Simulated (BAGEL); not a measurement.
**C2H7Ga (SMILES [CH3][GaH][CH3]): B3LYP/6-31G(d) (density fitting with cc-pvqz-jkfit, spherical functions)**

What is the energy change on altering one bond length of C2H7Ga at B3LYP/6-31G* (density fitting with cc-pvqz-jkfit, spherical functions)? 

The results are computed with BAGEL 1.2.2.

7 further runs of the same task are left out: 4 that didn't finish, 3 set aside as unsound or not needed.

## Step 1: The molecule

C2H7Ga: 10 atoms, total charge 0, spin state singlet. SMILES: `[CH3][GaH][CH3]`. Geometry: relaxed at PBE0-D4/def2-TZVP.

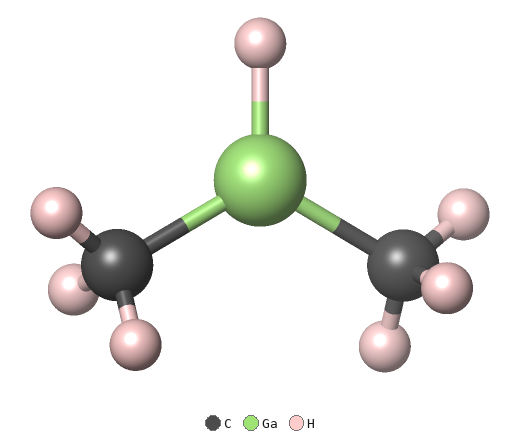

Viewed from a chosen angle; carbon dark grey, gallium green, hydrogen pink.

## Step 2: The energy at B3LYP/6-31G(d) (density fitting with cc-pvqz-jkfit, spherical functions)

Input file dft.json:

```json
{ "bagel" : [

{
  "title" : "molecule",
  "basis" : "6-31gs.json",
  "df_basis" : "cc-pvqz-jkfit",
  "angstrom" : "true",
  "geometry" : [
    { "atom" : "C", "xyz" : [      -1.063400,       1.142800,      -0.711800 ] },
    { "atom" : "Ga", "xyz" : [       0.649000,       0.266100,      -0.281300 ] },
    { "atom" : "C", "xyz" : [       0.681500,      -1.321500,       0.886900 ] },
    { "atom" : "H", "xyz" : [      -1.533700,       0.614200,      -1.548200 ] },
    { "atom" : "H", "xyz" : [      -0.935400,       2.183800,      -1.011500 ] },
    { "atom" : "H", "xyz" : [      -1.759700,       1.095200,       0.128600 ] },
    { "atom" : "H", "xyz" : [       1.997300,       0.836500,      -0.872600 ] },
    { "atom" : "H", "xyz" : [       0.687700,      -0.994000,       1.932300 ] },
    { "atom" : "H", "xyz" : [       1.569300,      -1.935900,       0.730500 ] },
    { "atom" : "H", "xyz" : [      -0.209600,      -1.938300,       0.750100 ] }
  ]
},

{ "title" : "ks", "xc_func" : "b3lyp" },

{ "title" : "print", "file" : "orbitals.molden", "orbitals" : "true" }

]}
```

The basis set 6-31G* is read from a file made from the Basis Set Exchange's data (not shown).

The run is started by

```console
BAGEL_NUM_THREADS=1 BAGEL dft.json > dft.out
```

Log:

```text
* using 1 threads per process

  ===============================================================
  ===============================================================

  *** Geometry ***

  { "atom" : "C", "xyz" : [     -2.009535,      2.159579,     -1.345107 ] },
  { "atom" : "Ga", "xyz" : [      1.226432,      0.502856,     -0.531580 ] },
  { "atom" : "C", "xyz" : [      1.287848,     -2.497273,      1.675998 ] },
  { "atom" : "H", "xyz" : [     -2.898273,      1.160670,     -2.925674 ] },
  { "atom" : "H", "xyz" : [     -1.767650,      4.126784,     -1.911458 ] },
  { "atom" : "H", "xyz" : [     -3.325351,      2.069628,      0.243019 ] },
  { "atom" : "H", "xyz" : [      3.774350,      1.580756,     -1.648975 ] },
  { "atom" : "H", "xyz" : [      1.299565,     -1.878388,      3.651518 ] },
  { "atom" : "H", "xyz" : [      2.965547,     -3.658321,      1.380445 ] },
  { "atom" : "H", "xyz" : [     -0.396087,     -3.662856,      1.417484 ] },

  Number of auxiliary basis functions:      787

  Since a DF basis is specified, we compute 2- and 3-index integrals:
    o Being stored without compression. Storage requirement is 0.034 GB

  Number of basis functions:       74
  Number of electrons      :       50

    * METHOD: MOLECULE                             0.78

  *** Kohn-Sham DFT ***

    * Removing 17507 points whose weight is below 1.00e-10
    * Grid points: 131553

  === Nuclear Repulsion ===
   182.3231572599

       - DIIS with orbital gradients will be used.

  === KS iteration (b3lyp / 6-31gs.json) ===
      0      -1921.21945567          0.08073317           0.60
      1      -1753.71199841          0.22703601           0.72
      2      -1921.90701209          0.09834541           0.62
      3      -1816.59610264          0.23446844           0.71
      4      -1827.56219311          0.31218765           0.69
      5      -1828.99079594          0.31978239           0.61
      6      -1833.20574966          0.33909000           0.58
      7      -1813.94510420          0.23621731           0.60
      8      -1922.61685689          0.09709610           0.54
      9      -1813.73901494          0.23492768           0.58
     10      -1819.26178279          0.24317494           0.65
     11      -1818.49914154          0.24048264           0.59
     12      -1817.11518540          0.23428310           0.57
     13      -1814.42705407          0.23441125           0.58
     14      -1922.59135425          0.09694432           0.55
     15      -1814.35113873          0.23530690           0.56
     16      -1922.65904157          0.23338069           0.52
     17      -1814.58579391          0.23737115           0.52
     18      -1875.02601434          0.34525976           0.51
     19      -1838.63684380          0.35095528           0.51
     20      -1923.57641990          0.10937457           0.54
     21      -1922.80147765          0.24817464           0.52
     22      -1921.22731775          0.26004827           0.51
     23      -1862.21493191          0.38747763           0.55
     24      -1841.51071093          0.37442477           0.61
     25      -1925.28782630          0.21543956           0.60
     26      -1925.66477363          0.12463447           0.66
[... 5 lines of this table left out ...]
     32      -2004.59630669          0.03024943           0.68
     33      -2005.03154584          0.00567537           0.56
     34      -2005.02617128          0.00772979           0.54
     35      -2005.04033730          0.00161459           0.57
     36      -2005.04113813          0.00037893           0.66
     37      -2005.04118234          0.00002026           0.55
     38      -2005.04118253          0.00000539           0.56
     39      -2005.04118254          0.00000168           0.58
     40      -2005.04118254          0.00000030           0.53
     41      -2005.04118254          0.00000014           0.62
     42      -2005.04118254          0.00000005           0.67
     43      -2005.04118254          0.00000001           0.55
     44      -2005.04118254          0.00000000           0.53
    * SCF iteration converged.

    * Permanent dipole moment:
           (    0.237445,     0.100422,    -0.104270) a.u.

    * METHOD: KS                                  27.25

    * METHOD: PRINT                                0.01

  ===============================================================
```

Wall time 29 s (1 thread of Intel Xeon Platinum 8488C (Sapphire Rapids), shared host); peak memory 0.51 GiB.

## Step 3: The distorted shape at the same level

Input file input.json:

```json
{ "bagel": [

{
  "title": "molecule",
  "basis": "6-31gs.json",
  "df_basis": "cc-pvqz-jkfit",
  "angstrom": true,
  "geometry": [
    { "atom": "C", "xyz": [      -0.828242,       1.407109,      -0.293585 ] },
    { "atom": "Ga", "xyz": [       0.884158,       0.530409,       0.136915 ] },
    { "atom": "C", "xyz": [       0.916658,      -1.057191,       1.305115 ] },
    { "atom": "H", "xyz": [      -1.533700,       0.614200,      -1.548200 ] },
    { "atom": "H", "xyz": [      -0.700242,       2.448109,      -0.593285 ] },
    { "atom": "H", "xyz": [      -1.524542,       1.359509,       0.546815 ] },
    { "atom": "H", "xyz": [       2.232458,       1.100809,      -0.454385 ] },
    { "atom": "H", "xyz": [       0.922858,      -0.729691,       2.350515 ] },
    { "atom": "H", "xyz": [       1.804458,      -1.671591,       1.148715 ] },
    { "atom": "H", "xyz": [       0.025558,      -1.673991,       1.168315 ] }
  ]
},

{
  "title": "ks",
  "xc_func": "b3lyp"
},

{
  "title": "print",
  "file": "orbitals.molden",
  "orbitals": true
}

]}
```

The basis set 6-31G* is read from a file made from the Basis Set Exchange's data (not shown).

The run is started by

```console
BAGEL_NUM_THREADS=1 BAGEL input.json > input.out
```

Log:

```text
* using 1 threads per process

  ===============================================================
  ===============================================================

  *** Geometry ***

  { "atom" : "C", "xyz" : [     -1.565151,      2.659051,     -0.554795 ] },
  { "atom" : "Ga", "xyz" : [      1.670816,      1.002328,      0.258732 ] },
  { "atom" : "C", "xyz" : [      1.732233,     -1.997801,      2.466310 ] },
  { "atom" : "H", "xyz" : [     -2.898273,      1.160670,     -2.925674 ] },
  { "atom" : "H", "xyz" : [     -1.323266,      4.626256,     -1.121146 ] },
  { "atom" : "H", "xyz" : [     -2.880967,      2.569100,      1.033331 ] },
  { "atom" : "H", "xyz" : [      4.218734,      2.080228,     -0.858663 ] },
  { "atom" : "H", "xyz" : [      1.743949,     -1.378916,      4.441830 ] },
  { "atom" : "H", "xyz" : [      3.409931,     -3.158849,      2.170757 ] },
  { "atom" : "H", "xyz" : [      0.048298,     -3.163385,      2.207795 ] },

  Number of auxiliary basis functions:      787

  Since a DF basis is specified, we compute 2- and 3-index integrals:
    o Being stored without compression. Storage requirement is 0.034 GB

  Number of basis functions:       74
  Number of electrons      :       50

    * METHOD: MOLECULE                             0.96

  *** Kohn-Sham DFT ***

    * Removing 16919 points whose weight is below 1.00e-10
    * Grid points: 132141

  === Nuclear Repulsion ===
   180.2610891645

       - DIIS with orbital gradients will be used.

  === KS iteration (b3lyp / 6-31gs.json) ===
      0      -1921.66796899          0.08008081           0.78
      1      -1754.84000388          0.22695390           0.74
      2      -1922.39506605          0.09788205           0.76
      3      -1816.75544419          0.23236640           0.73
      4      -1821.61892285          0.27133408           0.75
      5      -1821.81656939          0.27288296           0.74
      6      -1821.36270500          0.26945882           0.75
      7      -1814.60862138          0.23594164           0.74
      8      -1923.15650326          0.09767364           0.76
      9      -1815.14265494          0.23316873           0.75
     10      -1924.85010598          0.22760065           0.77
     11      -1924.57860114          0.23131870           0.76
     12      -1926.79591444          0.21700209           0.76
     13      -1921.82060018          0.26322652           0.66
     14      -1927.92918574          0.13522982           0.65
     15      -2001.33156898          0.06556043           0.76
     16      -1942.15343247          0.16155511           0.80
     17      -2000.22128710          0.15750355           0.76
     18      -2003.84949501          0.06882341           0.75
     19      -2004.83108977          0.02136097           0.76
     20      -2004.94110118          0.00739817           0.76
     21      -2004.96239621          0.00506961           0.78
     22      -2004.96931943          0.00066225           0.72
     23      -2004.96951586          0.00016462           0.72
     24      -2004.96952839          0.00002248           0.70
     25      -2004.96952860          0.00000756           0.65
     26      -2004.96952862          0.00000356           0.72
     27      -2004.96952862          0.00000175           0.59
     28      -2004.96952862          0.00000021           0.63
     29      -2004.96952862          0.00000016           0.62
     30      -2004.96952862          0.00000004           0.64
     31      -2004.96952862          0.00000001           0.61
    * SCF iteration converged.

    * Permanent dipole moment:
           (    0.135514,    -0.007637,    -0.287664) a.u.

    * METHOD: KS                                  23.94

    * METHOD: PRINT                                0.01

  ===============================================================
```

Run time: 25 s. Hardware: 1 thread of Intel Xeon Platinum 8488C (Sapphire Rapids), shared host; peak memory 0.51 GiB.

## Step 4: Summary of results

Level: B3LYP/6-31G* (density fitting with cc-pvqz-jkfit, spherical functions).

| quantity | value |
| --- | --- |
| first shape: total energy | -2005.04118 Eh |
| first shape: dipole moment | 0.71 D |
| first shape: HOMO energy | -7.23 eV |
| first shape: LUMO energy | -1.13 eV |
| first shape: HOMO–LUMO gap | 6.10 eV |
| distorted shape: total energy | -2004.96953 Eh |
| distorted shape: dipole moment | 0.81 D |
| distorted shape: HOMO energy | -7.34 eV |
| distorted shape: LUMO energy | -1.42 eV |
| distorted shape: HOMO–LUMO gap | 5.92 eV |
| energy change with the C1–H4 bond stretched from 1.096 to 1.643 Å | 1.950 eV |

In words: With the C1–H4 bond stretched from 1.096 to 1.643 Å the energy rises by 1.95 eV (45 kcal/mol). The first shape isn't relaxed at this level, so the change isn't measured from a minimum.
